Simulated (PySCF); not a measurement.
# C₁₄H₃₄Si₁₃: excited-state calculation

System: C₁₄H₃₄Si₁₃.
Method: TDA B3LYP/6-31G*, vertical, gas phase, core orbitals frozen in the response, virtual orbitals cut by energy (PySCF 2.14.0).

The geometry comes from this level: GFN2-xTB.

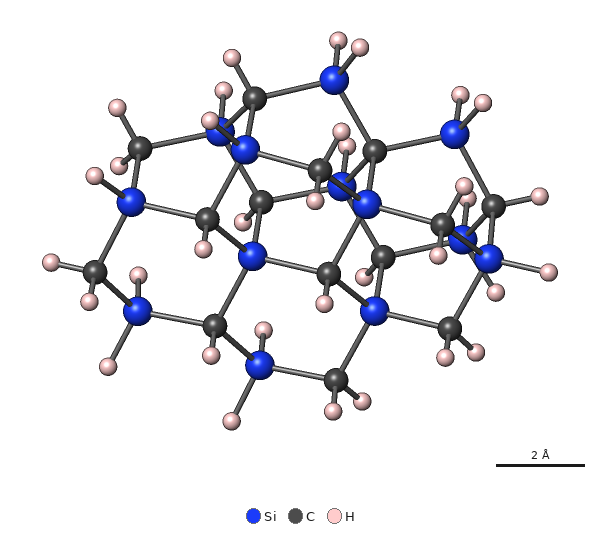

Fig. 1: The structure as given in the input (ball-and-stick view, seen at a tilt).

The input:
```
{"job": {"kind": "uv", "basis": "6-31G*", "grid": 1, "kgrid": 0, "vcut": 1.5, "nstates": 6, "ntriplets": 2, "tda": true, "delta": [], "pop": true, "xc": "B3LYP"}, "charge": 0, "multiplicity": 1}
Si    -3.448636    -1.243626    -0.749426
C     -3.392743     0.554322    -1.338276
C      1.283510    -2.129248    -1.345533
C     -1.872217    -2.140132    -1.292942
C     -0.296853    -4.796330    -1.339179
C      2.803060    -1.173816     1.177621
Si     2.835793    -1.221860    -0.729149
C     -0.237003    -1.195896     1.193527
Si    -0.286672    -1.234093    -0.716459
Si     1.289456    -2.110757     1.844187
C      1.327142    -3.885976     1.164618
Si     1.280599    -3.923867    -0.734096
Si    -1.892220    -3.956072    -0.756439
C      1.236946     3.268070    -1.409791
C      2.802251     0.546182    -1.414071
C     -1.791427     3.261655    -1.416566
C     -0.279193     0.566479    -1.345925
C     -0.274681     4.130447     1.168653
Si    -0.279683     4.187965    -0.738950
Si     1.271015     3.267213     1.855436
C      1.294091     1.493786     1.183809
Si     1.283690     1.480452    -0.740859
Si     2.815516     0.592414     1.863780
Si    -1.817161     3.272372     1.863156
C     -1.796214     1.511830     1.172120
Si    -1.835991     1.477922    -0.738898
Si    -0.262942     0.593392     1.827605
H     -4.637966    -1.913194    -1.314583
H     -3.603367    -1.294455     0.715127
H     -3.431490     0.578391    -2.425420
H     -4.282341     1.074748    -0.990931
H      1.287918    -2.127264    -2.435065
H     -1.862450    -2.131909    -2.384866
H     -0.287808    -4.832391    -2.426659
H     -0.291993    -5.830740    -1.003945
H      3.698921    -1.675478     1.541229
H      4.059567    -1.920524    -1.204897
H     -1.126523    -1.699748     1.569026
H      1.303268    -2.153642     3.327818
H      2.223391    -4.386321     1.521278
H      0.487644    -4.448809     1.564091
H      2.460816    -4.652773    -1.263072
H     -3.058542    -4.653392    -1.334645
H     -2.024004    -4.074817     0.705566
H      1.215483     3.261209    -2.496870
H      2.144917     3.791937    -1.124187
H      2.781551     0.528386    -2.500723
H      3.713270     1.065736    -1.131223
H     -2.701916     3.785949    -1.139228
H     -1.762468     3.253929    -2.503582
H     -0.276390     0.560077    -2.436000
H     -0.269746     5.154654     1.539005
H     -0.286918     5.598619    -1.207845
H      2.491022     4.017220     1.487325
H      1.234797     3.269999     3.331940
H      4.069514     1.286056     1.498886
H      2.787629     0.558801     3.340378
H     -3.048395     3.997374     1.483353
H     -1.793831     3.261680     3.339031
H     -2.679997     0.993925     1.541745
H     -0.284104     0.585678     3.317777
```

The first line tells a small driver script what to run in PySCF; the rest is the geometry in Å.

Command:
```bash
OMP_NUM_THREADS=2 python <driver script> task.json out
```

What the program printed:
```
start: PBE on a coarse grid of 52967 points
cycle   1  E = -4314.5050158641  dE =  3.330e+00  |g| = 1.628e+00  |ddm| = 7.604e+00
cycle   2  E = -4313.0386427375  dE =  1.466e+00  |g| = 2.737e+00  |ddm| = 5.547e+00
cycle   3  E = -4315.0992154901  dE = -2.061e+00  |g| = 5.759e-01  |ddm| = 4.517e+00
cycle   4  E = -4315.1990597131  dE = -9.984e-02  |g| = 1.335e-01  |ddm| = 1.088e+00
cycle   5  E = -4315.2029002340  dE = -3.841e-03  |g| = 6.918e-02  |ddm| = 2.647e-01
cycle   6  E = -4315.2042848867  dE = -1.385e-03  |g| = 1.354e-02  |ddm| = 1.082e-01
cycle   7  E = -4315.2043348646  dE = -4.998e-05  |g| = 4.924e-03  |ddm| = 2.724e-02
final grid: 211884 points
cycle   8  E = -4317.6843369267  dE = -1.450e-02  |g| = 9.344e-02  |ddm| = 6.017e-01
cycle   9  E = -4317.6841296706  dE =  2.073e-04  |g| = 9.717e-02  |ddm| = 2.379e-01
cycle  10  E = -4317.6867726423  dE = -2.643e-03  |g| = 1.144e-02  |ddm| = 1.317e-01
cycle  11  E = -4317.6868042939  dE = -3.165e-05  |g| = 6.178e-03  |ddm| = 2.491e-02
cycle  12  E = -4317.6868131351  dE = -8.841e-06  |g| = 1.141e-03  |ddm| = 9.405e-03
cycle  13  E = -4317.6868111834  dE =  1.952e-06  |g| = 3.875e-04  |ddm| = 2.488e-03
cycle  14  E = -4317.6868140110  dE = -2.828e-06  |g| = 1.368e-04  |ddm| = 6.483e-04
cycle  15  E = -4317.6868148060  dE = -7.951e-07  |g| = 2.689e-05  |ddm| = 2.073e-04
converged SCF energy = -4317.6868148060

Static polarisability (au): isotropic 389.669, principal 326.525 391.175 451.308

Singlet excitations
state   eV       nm        f      main configurations
  1   6.0783    204.0   0.00130   H->L 0.95
  2   6.2268    199.1   0.00052   H->L+1 0.95
  3   6.2951    197.0   0.00137   H->L+2 0.92
  4   6.3507    195.2   0.00037   H-1->L 0.86
  5   6.4810    191.3   0.00092   H->L+3 0.92
  6   6.5273    189.9   0.00062   H->L+4 0.78, H-1->L+1 0.08

Triplet excitations (Tamm-Dancoff, eV): 5.9759 6.1301
```

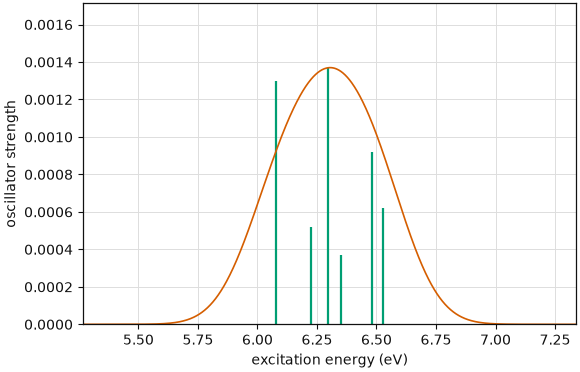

Fig. 2: Computed excitations as sticks (degenerate states added up, dark ones marked on the axis), with a Gaussian envelope of 0.35 eV full width at half maximum, scaled to the tallest. Of the 6 states the lowest lies at 6.08 eV (f = 0.001); the strongest line is at 6.30 eV, or 197 nm (f = 0.001).

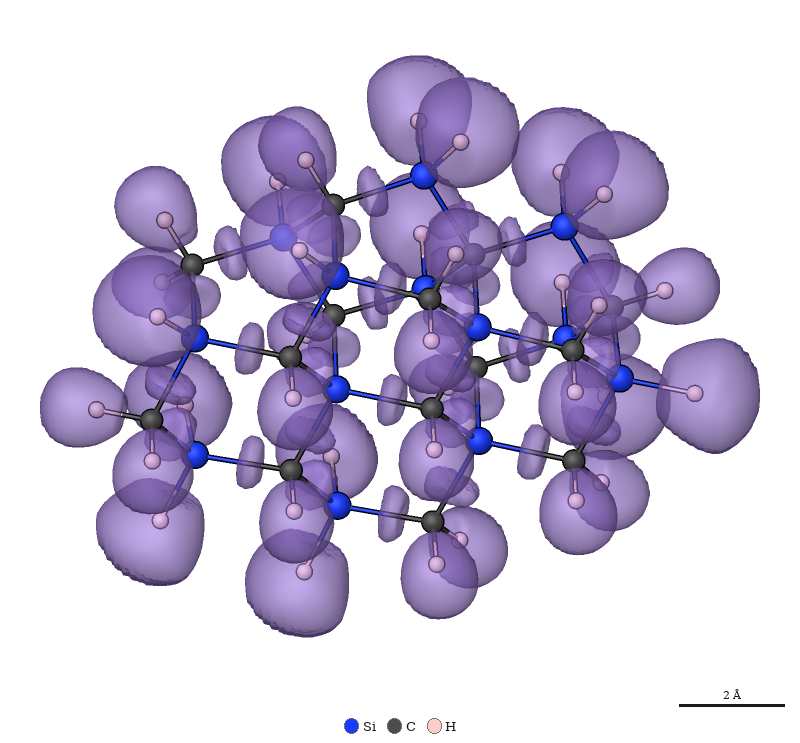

Fig. 3: Isosurface of the electron localisation function at 0.85 (purple), seen at a tilt. Only the valence region is drawn (cores and ρ < 0.01 e/Å³ removed). The ELF exceeds this value in 37 regions between bonded C–Si atoms (shared pairs) and 34 regions around hydrogen nuclei. Values along some short contacts: C–Si (1.89 Å): the ELF peaks at about 0.95 between the atoms, as expected for localised, shared-pair bonding. C–H (1.09 Å): the ELF climbs to about 1 towards the hydrogen, as it does in any bond to H (a covalent bond by its length).

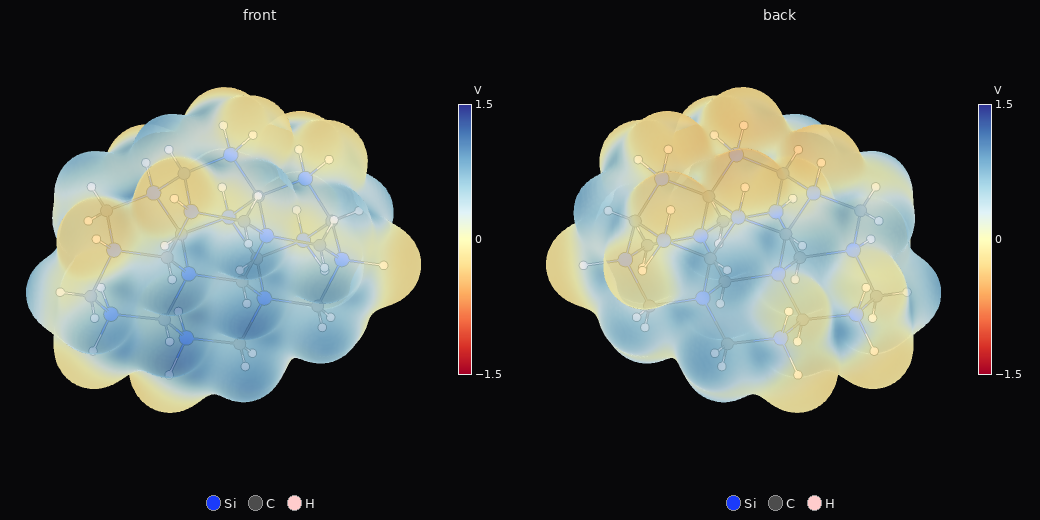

Fig. 4: The molecular electrostatic potential painted on the density surface at 0.002 e/bohr³, seen at a tilt and from behind; red is negative and blue positive. Its dipole moment is 2.88 D.

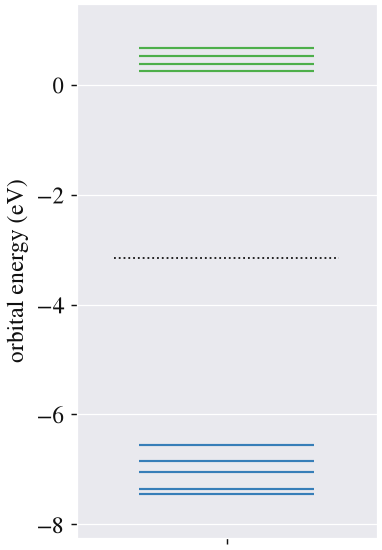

Fig. 5: Orbital energies near the frontier; the dotted line parts filled from empty levels, and levels within 0.02 eV of each other stand side by side. Highest filled −6.55 eV, lowest empty 0.25 eV, 6.80 eV apart.

Summary:

```csv
quantity,value
outcome,converged
total energy,−4317.686815 hartree
HOMO,−6.55 eV
LUMO,0.25 eV
dipole moment,2.88 D
mean polarisability,389.67 a.u.
lowest singlet excitation,6.08 eV
hardware,"2 CPU threads, shared host"
wall time,2.3 min (CPU time 4.5 min)
peak memory,1.6 GiB
```

Hardware: 2 threads of Intel Xeon 6975P-C. The machine was shared with other jobs.
